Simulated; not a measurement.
## Molecular dynamics, with input and output: HfSiH₄Cl₂OF₂ (part 1 of 4)

HfSiH₄Cl₂OF₂, computed with RKS PBE/def2-SVP.

It belongs to a series of runs on one base structure; here: dynamics from the highest image of the converged band. Figures and captions count atoms from 1; the log counts them from 0 in places.

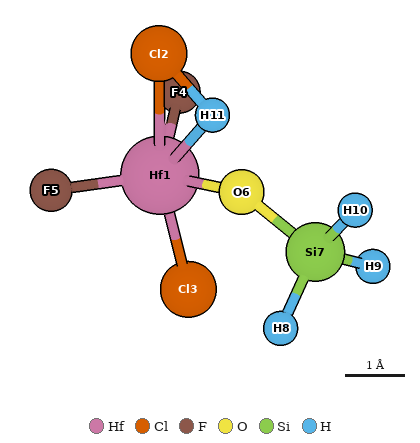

Figure 1. The structure as given in the input (ball-and-stick view, seen at a tilt; atoms are numbered from 1 in the order of the input). Sticks mark near contacts.

### Input file
```yaml
crystal:
  periodic: [false, false, false]
  atoms:
    - { symbol: Hf, position_ang: [0.322862, 0.193399, -0.078537] }
    - { symbol: Cl, position_ang: [-1.255546, 0.74042, 2.259713] }
    - { symbol: Cl, position_ang: [2.090756, 0.012254, -1.633444] }
    - { symbol: F, position_ang: [-0.963121, 1.243891, -1.03148] }
    - { symbol: F, position_ang: [-0.178211, -1.636726, 0.181135] }
    - { symbol: O, position_ang: [1.3683, 1.11672, 1.395794] }
    - { symbol: Si, position_ang: [2.887555, 1.745622, 1.849893] }
    - { symbol: H, position_ang: [3.85676, 0.615513, 2.037046] }
    - { symbol: H, position_ang: [3.375, 2.681578, 0.78402] }
    - { symbol: H, position_ang: [2.696227, 2.482935, 3.143519] }
    - { symbol: H, position_ang: [0.080116, 1.112995, 2.24484] }
basis:
  gaussian: { orbitals: def2-SVP }
hamiltonian:
  xc: pbe
md:
  timestep: 0.5
  n_steps: 200
  ensemble: nve
  temperature: 100.0
  initial_velocities: maxwell_boltzmann
  seed: 12001
```

Run as:
```bash
dft run input.yaml --threads 4 --pin off --max-ram 5120MiB --backend cpu --events-out ev --progress --plain --runs-dir out
```

### The program's output
```
Engine: dft, aarch64-unknown-linux-gnu
Functional definition: PBE
  parameter kappa = 0.804
  parameter beta = 0.06672455060314922
  exchange = pbe_x(kappa = kappa, mu = beta*pi^2/3)
  correlation = pbe_c(beta = beta)
1571 factors; their error is unknown
mean field evaluation 1: about -41738.7862 eV, gradient 7.4e1 eV
mean field evaluation 2: about -41650.2738 eV, gradient 2.3e2 eV
mean field evaluation 4: about -41747.9720 eV, gradient 1.1e1 eV
mean field evaluation 8: about -41748.2540 eV, gradient 1.3e-1 eV
mean field evaluation 16: about -41748.1273 eV, gradient 6.7e-4 eV
mean field -41748.12726419 eV, -1534.2153790618 hartree, gradient 2.6e-5 eV, S^2 0.000000; 0 other end points of the search recorded, 0 dependent functions left out
the calculation of the forces begins
reference -41748.12733988 eV, -1534.2153818435 hartree; 45, 45 occupied and 103, 103 virtual orbitals, 1571 factors
md step     0: t =     0.00 fs  T =   100.0 K  F+E_penalty+E_count = -41748.12726419 eV  E_kin = 0.116334 eV  conserved = -41748.01093019 eV  (30 SCF iters)
these checks for a lower state are left out or cut short: starts, cluster_reference, orbital_swaps, neighbouring_geometries, increment
1571 factors; their error is unknown
mean field -41748.12672874 eV, -1534.2153593844 hartree, gradient 9.9e-6 eV, S^2 0.000000; 0 other end points of the search recorded, 0 dependent functions left out
the calculation of the forces begins
reference -41748.12680449 eV, -1534.2153621682 hartree; 45, 45 occupied and 103, 103 virtual orbitals, 1571 factors
md step     1: t =     0.50 fs  T =    99.5 K  F+E_penalty+E_count = -41748.12672874 eV  E_kin = 0.115804 eV  conserved = -41748.01092484 eV  (33 SCF iters)
[... from here on the SCF iterations and repeated set-up lines of each step are left out, up to the last step ...]
md step     2: t =     1.00 fs  T =    97.8 K  F+E_penalty+E_count = -41748.12463582 eV  E_kin = 0.113726 eV  conserved = -41748.01090966 eV  (33 SCF iters)
md step     3: t =     1.50 fs  T =    94.9 K  F+E_penalty+E_count = -41748.12123970 eV  E_kin = 0.110355 eV  conserved = -41748.01088516 eV  (34 SCF iters)
md step     4: t =     2.00 fs  T =    91.2 K  F+E_penalty+E_count = -41748.11693008 eV  E_kin = 0.106074 eV  conserved = -41748.01085594 eV  (33 SCF iters)
md step     5: t =     2.50 fs  T =    87.1 K  F+E_penalty+E_count = -41748.11217132 eV  E_kin = 0.101345 eV  conserved = -41748.01082598 eV  (33 SCF iters)
md step     6: t =     3.00 fs  T =    83.1 K  F+E_penalty+E_count = -41748.10743995 eV  E_kin = 0.096641 eV  conserved = -41748.01079936 eV  (33 SCF iters)
md step     7: t =     3.50 fs  T =    79.4 K  F+E_penalty+E_count = -41748.10316115 eV  E_kin = 0.092382 eV  conserved = -41748.01077929 eV  (34 SCF iters)
md step     8: t =     4.00 fs  T =    76.4 K  F+E_penalty+E_count = -41748.09965387 eV  E_kin = 0.088885 eV  conserved = -41748.01076846 eV  (34 SCF iters)
md step     9: t =     4.50 fs  T =    74.2 K  F+E_penalty+E_count = -41748.09708959 eV  E_kin = 0.086321 eV  conserved = -41748.01076818 eV  (34 SCF iters)
md step    10: t =     5.00 fs  T =    72.8 K  F+E_penalty+E_count = -41748.09547177 eV  E_kin = 0.084693 eV  conserved = -41748.01077838 eV  (34 SCF iters)
md step    11: t =     5.50 fs  T =    72.1 K  F+E_penalty+E_count = -41748.09463928 eV  E_kin = 0.083842 eV  conserved = -41748.01079742 eV  (34 SCF iters)
md step    12: t =     6.00 fs  T =    71.8 K  F+E_penalty+E_count = -41748.09429437 eV  E_kin = 0.083473 eV  conserved = -41748.01082174 eV  (33 SCF iters)
md step    13: t =     6.50 fs  T =    71.5 K  F+E_penalty+E_count = -41748.09405451 eV  E_kin = 0.083207 eV  conserved = -41748.01084738 eV  (34 SCF iters)
md step    14: t =     7.00 fs  T =    71.0 K  F+E_penalty+E_count = -41748.09351816 eV  E_kin = 0.082648 eV  conserved = -41748.01086972 eV  (33 SCF iters)
md step    15: t =     7.50 fs  T =    70.0 K  F+E_penalty+E_count = -41748.09233657 eV  E_kin = 0.081453 eV  conserved = -41748.01088340 eV  (34 SCF iters)
md step    16: t =     8.00 fs  T =    68.3 K  F+E_penalty+E_count = -41748.09028573 eV  E_kin = 0.079398 eV  conserved = -41748.01088735 eV  (33 SCF iters)
md step    17: t =     8.50 fs  T =    65.7 K  F+E_penalty+E_count = -41748.08731040 eV  E_kin = 0.076431 eV  conserved = -41748.01087898 eV  (32 SCF iters)
md step    18: t =     9.00 fs  T =    62.5 K  F+E_penalty+E_count = -41748.08355140 eV  E_kin = 0.072693 eV  conserved = -41748.01085888 eV  (33 SCF iters)
md step    19: t =     9.50 fs  T =    58.9 K  F+E_penalty+E_count = -41748.07933390 eV  E_kin = 0.068504 eV  conserved = -41748.01082988 eV  (34 SCF iters)
md step    20: t =    10.00 fs  T =    55.3 K  F+E_penalty+E_count = -41748.07512134 eV  E_kin = 0.064325 eV  conserved = -41748.01079663 eV  (34 SCF iters)
md step    21: t =    10.50 fs  T =    52.2 K  F+E_penalty+E_count = -41748.07144029 eV  E_kin = 0.060675 eV  conserved = -41748.01076531 eV  (33 SCF iters)
md step    22: t =    11.00 fs  T =    49.9 K  F+E_penalty+E_count = -41748.06878693 eV  E_kin = 0.058045 eV  conserved = -41748.01074164 eV  (33 SCF iters)
md step    23: t =    11.50 fs  T =    48.8 K  F+E_penalty+E_count = -41748.06753556 eV  E_kin = 0.056805 eV  conserved = -41748.01073024 eV  (34 SCF iters)
md step    24: t =    12.00 fs  T =    49.1 K  F+E_penalty+E_count = -41748.06786627 eV  E_kin = 0.057133 eV  conserved = -41748.01073344 eV  (34 SCF iters)
md step    25: t =    12.50 fs  T =    50.7 K  F+E_penalty+E_count = -41748.06972826 eV  E_kin = 0.058977 eV  conserved = -41748.01075083 eV  (33 SCF iters)
md step    26: t =    13.00 fs  T =    53.4 K  F+E_penalty+E_count = -41748.07284659 eV  E_kin = 0.062067 eV  conserved = -41748.01077932 eV  (34 SCF iters)
md step    27: t =    13.50 fs  T =    56.7 K  F+E_penalty+E_count = -41748.07677005 eV  E_kin = 0.065956 eV  conserved = -41748.01081396 eV  (35 SCF iters)
md step    28: t =    14.00 fs  T =    60.3 K  F+E_penalty+E_count = -41748.08094904 eV  E_kin = 0.070100 eV  conserved = -41748.01084897 eV  (34 SCF iters)
md step    29: t =    14.50 fs  T =    63.6 K  F+E_penalty+E_count = -41748.08482641 eV  E_kin = 0.073948 eV  conserved = -41748.01087891 eV  (33 SCF iters)
md step    30: t =    15.00 fs  T =    66.2 K  F+E_penalty+E_count = -41748.08792395 eV  E_kin = 0.077024 eV  conserved = -41748.01089950 eV  (33 SCF iters)
md step    31: t =    15.50 fs  T =    67.9 K  F+E_penalty+E_count = -41748.08991021 eV  E_kin = 0.079002 eV  conserved = -41748.01090840 eV  (32 SCF iters)
md step    32: t =    16.00 fs  T =    68.5 K  F+E_penalty+E_count = -41748.09064106 eV  E_kin = 0.079736 eV  conserved = -41748.01090541 eV  (33 SCF iters)
md step    33: t =    16.50 fs  T =    68.1 K  F+E_penalty+E_count = -41748.09016876 eV  E_kin = 0.079277 eV  conserved = -41748.01089130 eV  (33 SCF iters)
md step    34: t =    17.00 fs  T =    66.9 K  F+E_penalty+E_count = -41748.08872408 eV  E_kin = 0.077856 eV  conserved = -41748.01086803 eV  (33 SCF iters)
md step    35: t =    17.50 fs  T =    65.2 K  F+E_penalty+E_count = -41748.08667532 eV  E_kin = 0.075835 eV  conserved = -41748.01084003 eV  (33 SCF iters)
md step    36: t =    18.00 fs  T =    63.3 K  F+E_penalty+E_count = -41748.08446602 eV  E_kin = 0.073654 eV  conserved = -41748.01081169 eV  (32 SCF iters)
md step    37: t =    18.50 fs  T =    61.7 K  F+E_penalty+E_count = -41748.08254531 eV  E_kin = 0.071758 eV  conserved = -41748.01078746 eV  (31 SCF iters)
md step    38: t =    19.00 fs  T =    60.6 K  F+E_penalty+E_count = -41748.08129666 eV  E_kin = 0.070525 eV  conserved = -41748.01077132 eV  (33 SCF iters)
md step    39: t =    19.50 fs  T =    60.4 K  F+E_penalty+E_count = -41748.08097534 eV  E_kin = 0.070209 eV  conserved = -41748.01076602 eV  (33 SCF iters)
md step    40: t =    20.00 fs  T =    60.9 K  F+E_penalty+E_count = -41748.08166501 eV  E_kin = 0.070892 eV  conserved = -41748.01077258 eV  (34 SCF iters)
md step    41: t =    20.50 fs  T =    62.3 K  F+E_penalty+E_count = -41748.08326117 eV  E_kin = 0.072471 eV  conserved = -41748.01079013 eV  (34 SCF iters)
md step    42: t =    21.00 fs  T =    64.2 K  F+E_penalty+E_count = -41748.08548536 eV  E_kin = 0.074670 eV  conserved = -41748.01081581 eV  (33 SCF iters)
md step    43: t =    21.50 fs  T =    66.3 K  F+E_penalty+E_count = -41748.08792983 eV  E_kin = 0.077084 eV  conserved = -41748.01084557 eV  (34 SCF iters)
md step    44: t =    22.00 fs  T =    68.1 K  F+E_penalty+E_count = -41748.09012424 eV  E_kin = 0.079250 eV  conserved = -41748.01087427 eV  (34 SCF iters)
md step    45: t =    22.50 fs  T =    69.4 K  F+E_penalty+E_count = -41748.09161595 eV  E_kin = 0.080719 eV  conserved = -41748.01089691 eV  (33 SCF iters)
md step    46: t =    23.00 fs  T =    69.7 K  F+E_penalty+E_count = -41748.09204780 eV  E_kin = 0.081140 eV  conserved = -41748.01090815 eV  (34 SCF iters)
md step    47: t =    23.50 fs  T =    69.0 K  F+E_penalty+E_count = -41748.09122840 eV  E_kin = 0.080321 eV  conserved = -41748.01090765 eV  (34 SCF iters)
md step    48: t =    24.00 fs  T =    67.3 K  F+E_penalty+E_count = -41748.08916613 eV  E_kin = 0.078272 eV  conserved = -41748.01089394 eV  (34 SCF iters)
md step    49: t =    24.50 fs  T =    64.7 K  F+E_penalty+E_count = -41748.08608058 eV  E_kin = 0.075212 eV  conserved = -41748.01086870 eV  (34 SCF iters)
md step    50: t =    25.00 fs  T =    61.5 K  F+E_penalty+E_count = -41748.08237298 eV  E_kin = 0.071537 eV  conserved = -41748.01083588 eV  (33 SCF iters)
md step    51: t =    25.50 fs  T =    58.2 K  F+E_penalty+E_count = -41748.07856336 eV  E_kin = 0.067762 eV  conserved = -41748.01080097 eV  (34 SCF iters)
md step    52: t =    26.00 fs  T =    55.4 K  F+E_penalty+E_count = -41748.07520323 eV  E_kin = 0.064433 eV  conserved = -41748.01077016 eV  (33 SCF iters)
md step    53: t =    26.50 fs  T =    53.3 K  F+E_penalty+E_count = -41748.07277900 eV  E_kin = 0.062030 eV  conserved = -41748.01074899 eV  (34 SCF iters)
md step    54: t =    27.00 fs  T =    52.3 K  F+E_penalty+E_count = -41748.07162512 eV  E_kin = 0.060884 eV  conserved = -41748.01074119 eV  (34 SCF iters)
md step    55: t =    27.50 fs  T =    52.5 K  F+E_penalty+E_count = -41748.07186534 eV  E_kin = 0.061117 eV  conserved = -41748.01074791 eV  (33 SCF iters)
md step    56: t =    28.00 fs  T =    53.8 K  F+E_penalty+E_count = -41748.07339443 eV  E_kin = 0.062627 eV  conserved = -41748.01076746 eV  (33 SCF iters)
md step    57: t =    28.50 fs  T =    56.0 K  F+E_penalty+E_count = -41748.07590382 eV  E_kin = 0.065108 eV  conserved = -41748.01079582 eV  (34 SCF iters)
md step    58: t =    29.00 fs  T =    58.6 K  F+E_penalty+E_count = -41748.07894414 eV  E_kin = 0.068116 eV  conserved = -41748.01082766 eV  (33 SCF iters)
md step    59: t =    29.50 fs  T =    61.2 K  F+E_penalty+E_count = -41748.08200923 eV  E_kin = 0.071152 eV  conserved = -41748.01085738 eV  (34 SCF iters)
md step    60: t =    30.00 fs  T =    63.4 K  F+E_penalty+E_count = -41748.08462386 eV  E_kin = 0.073744 eV  conserved = -41748.01088032 eV  (33 SCF iters)
md step    61: t =    30.50 fs  T =    64.9 K  F+E_penalty+E_count = -41748.08641780 eV  E_kin = 0.075524 eV  conserved = -41748.01089345 eV  (33 SCF iters)
md step    62: t =    31.00 fs  T =    65.6 K  F+E_penalty+E_count = -41748.08717495 eV  E_kin = 0.076279 eV  conserved = -41748.01089562 eV  (34 SCF iters)
md step    63: t =    31.50 fs  T =    65.3 K  F+E_penalty+E_count = -41748.08685323 eV  E_kin = 0.075965 eV  conserved = -41748.01088804 eV  (34 SCF iters)
md step    64: t =    32.00 fs  T =    64.2 K  F+E_penalty+E_count = -41748.08557407 eV  E_kin = 0.074702 eV  conserved = -41748.01087222 eV  (34 SCF iters)
md step    65: t =    32.50 fs  T =    62.5 K  F+E_penalty+E_count = -41748.08359181 eV  E_kin = 0.072741 eV  conserved = -41748.01085052 eV  (34 SCF iters)
md step    66: t =    33.00 fs  T =    60.5 K  F+E_penalty+E_count = -41748.08124792 eV  E_kin = 0.070421 eV  conserved = -41748.01082696 eV  (34 SCF iters)
md step    67: t =    33.50 fs  T =    58.5 K  F+E_penalty+E_count = -41748.07891478 eV  E_kin = 0.068110 eV  conserved = -41748.01080493 eV  (33 SCF iters)
md step    68: t =    34.00 fs  T =    56.9 K  F+E_penalty+E_count = -41748.07694149 eV  E_kin = 0.066154 eV  conserved = -41748.01078768 eV  (33 SCF iters)
md step    69: t =    34.50 fs  T =    55.7 K  F+E_penalty+E_count = -41748.07560372 eV  E_kin = 0.064826 eV  conserved = -41748.01077732 eV  (33 SCF iters)
md step    70: t =    35.00 fs  T =    55.3 K  F+E_penalty+E_count = -41748.07506560 eV  E_kin = 0.064290 eV  conserved = -41748.01077557 eV  (33 SCF iters)
md step    71: t =    35.50 fs  T =    55.5 K  F+E_penalty+E_count = -41748.07535459 eV  E_kin = 0.064572 eV  conserved = -41748.01078284 eV  (34 SCF iters)
md step    72: t =    36.00 fs  T =    56.4 K  F+E_penalty+E_count = -41748.07635559 eV  E_kin = 0.065557 eV  conserved = -41748.01079844 eV  (34 SCF iters)
md step    73: t =    36.50 fs  T =    57.6 K  F+E_penalty+E_count = -41748.07782401 eV  E_kin = 0.067004 eV  conserved = -41748.01081997 eV  (34 SCF iters)
md step    74: t =    37.00 fs  T =    58.9 K  F+E_penalty+E_count = -41748.07942042 eV  E_kin = 0.068576 eV  conserved = -41748.01084440 eV  (33 SCF iters)
md step    75: t =    37.50 fs  T =    60.1 K  F+E_penalty+E_count = -41748.08076073 eV  E_kin = 0.069893 eV  conserved = -41748.01086795 eV  (33 SCF iters)
md step    76: t =    38.00 fs  T =    60.7 K  F+E_penalty+E_count = -41748.08147666 eV  E_kin = 0.070591 eV  conserved = -41748.01088528 eV  (31 SCF iters)
md step    77: t =    38.50 fs  T =    60.5 K  F+E_penalty+E_count = -41748.08128477 eV  E_kin = 0.070390 eV  conserved = -41748.01089514 eV  (33 SCF iters)
md step    78: t =    39.00 fs  T =    59.4 K  F+E_penalty+E_count = -41748.08003487 eV  E_kin = 0.069141 eV  conserved = -41748.01089410 eV  (33 SCF iters)
md step    79: t =    39.50 fs  T =    57.5 K  F+E_penalty+E_count = -41748.07775005 eV  E_kin = 0.066868 eV  conserved = -41748.01088167 eV  (33 SCF iters)
md step    80: t =    40.00 fs  T =    54.8 K  F+E_penalty+E_count = -41748.07463244 eV  E_kin = 0.063773 eV  conserved = -41748.01085946 eV  (33 SCF iters)
md step    81: t =    40.50 fs  T =    51.8 K  F+E_penalty+E_count = -41748.07103694 eV  E_kin = 0.060206 eV  conserved = -41748.01083096 eV  (33 SCF iters)
md step    82: t =    41.00 fs  T =    48.7 K  F+E_penalty+E_count = -41748.06741466 eV  E_kin = 0.056613 eV  conserved = -41748.01080141 eV  (33 SCF iters)
md step    83: t =    41.50 fs  T =    46.0 K  F+E_penalty+E_count = -41748.06423388 eV  E_kin = 0.053458 eV  conserved = -41748.01077586 eV  (33 SCF iters)
md step    84: t =    42.00 fs  T =    44.0 K  F+E_penalty+E_count = -41748.06189761 eV  E_kin = 0.051139 eV  conserved = -41748.01075903 eV  (34 SCF iters)
md step    85: t =    42.50 fs  T =    42.9 K  F+E_penalty+E_count = -41748.06067214 eV  E_kin = 0.049919 eV  conserved = -41748.01075352 eV  (34 SCF iters)
md step    86: t =    43.00 fs  T =    42.9 K  F+E_penalty+E_count = -41748.06064540 eV  E_kin = 0.049886 eV  conserved = -41748.01075982 eV  (34 SCF iters)
md step    87: t =    43.50 fs  T =    43.8 K  F+E_penalty+E_count = -41748.06172117 eV  E_kin = 0.050946 eV  conserved = -41748.01077553 eV  (33 SCF iters)
md step    88: t =    44.00 fs  T =    45.4 K  F+E_penalty+E_count = -41748.06365164 eV  E_kin = 0.052855 eV  conserved = -41748.01079705 eV  (33 SCF iters)
md step    89: t =    44.50 fs  T =    47.5 K  F+E_penalty+E_count = -41748.06609481 eV  E_kin = 0.055275 eV  conserved = -41748.01082000 eV  (34 SCF iters)
md step    90: t =    45.00 fs  T =    49.7 K  F+E_penalty+E_count = -41748.06868407 eV  E_kin = 0.057844 eV  conserved = -41748.01084028 eV  (33 SCF iters)
md step    91: t =    45.50 fs  T =    51.8 K  F+E_penalty+E_count = -41748.07109311 eV  E_kin = 0.060238 eV  conserved = -41748.01085509 eV  (33 SCF iters)
md step    92: t =    46.00 fs  T =    53.5 K  F+E_penalty+E_count = -41748.07308273 eV  E_kin = 0.062220 eV  conserved = -41748.01086238 eV  (33 SCF iters)
md step    93: t =    46.50 fs  T =    54.7 K  F+E_penalty+E_count = -41748.07452779 eV  E_kin = 0.063664 eV  conserved = -41748.01086341 eV  (33 SCF iters)
md step    94: t =    47.00 fs  T =    55.5 K  F+E_penalty+E_count = -41748.07541470 eV  E_kin = 0.064556 eV  conserved = -41748.01085845 eV  (33 SCF iters)
md step    95: t =    47.50 fs  T =    55.9 K  F+E_penalty+E_count = -41748.07582712 eV  E_kin = 0.064978 eV  conserved = -41748.01084874 eV  (31 SCF iters)
md step    96: t =    48.00 fs  T =    55.9 K  F+E_penalty+E_count = -41748.07591943 eV  E_kin = 0.065083 eV  conserved = -41748.01083685 eV  (34 SCF iters)
md step    97: t =    48.50 fs  T =    55.9 K  F+E_penalty+E_count = -41748.07588408 eV  E_kin = 0.065060 eV  conserved = -41748.01082450 eV  (33 SCF iters)
md step    98: t =    49.00 fs  T =    56.0 K  F+E_penalty+E_count = -41748.07592341 eV  E_kin = 0.065110 eV  conserved = -41748.01081316 eV  (33 SCF iters)
md step    99: t =    49.50 fs  T =    56.2 K  F+E_penalty+E_count = -41748.07622459 eV  E_kin = 0.065421 eV  conserved = -41748.01080406 eV  (33 SCF iters)
md step   100: t =    50.00 fs  T =    56.9 K  F+E_penalty+E_count = -41748.07693851 eV  E_kin = 0.066140 eV  conserved = -41748.01079832 eV  (33 SCF iters)
md step   101: t =    50.50 fs  T =    57.9 K  F+E_penalty+E_count = -41748.07816048 eV  E_kin = 0.067363 eV  conserved = -41748.01079708 eV  (33 SCF iters)
md step   102: t =    51.00 fs  T =    59.4 K  F+E_penalty+E_count = -41748.07991176 eV  E_kin = 0.069110 eV  conserved = -41748.01080145 eV  (34 SCF iters)
md step   103: t =    51.50 fs  T =    61.3 K  F+E_penalty+E_count = -41748.08212304 eV  E_kin = 0.071311 eV  conserved = -41748.01081208 eV  (34 SCF iters)
md step   104: t =    52.00 fs  T =    63.4 K  F+E_penalty+E_count = -41748.08462433 eV  E_kin = 0.073796 eV  conserved = -41748.01082855 eV  (33 SCF iters)
md step   105: t =    52.50 fs  T =    65.6 K  F+E_penalty+E_count = -41748.08714969 eV  E_kin = 0.076300 eV  conserved = -41748.01085004 eV  (34 SCF iters)
md step   106: t =    53.00 fs  T =    67.5 K  F+E_penalty+E_count = -41748.08935905 eV  E_kin = 0.078486 eV  conserved = -41748.01087346 eV  (34 SCF iters)
md step   107: t =    53.50 fs  T =    68.8 K  F+E_penalty+E_count = -41748.09088411 eV  E_kin = 0.079990 eV  conserved = -41748.01089364 eV  (33 SCF iters)
```

The PBE/def2-SVP dynamics run behind this (11 atoms in its input) took 15 min of wall time on 4 threads of Arm Neoverse N1, with a peak memory of 0.24 GiB. The host was shared, so the time is rough. The program was a development build.
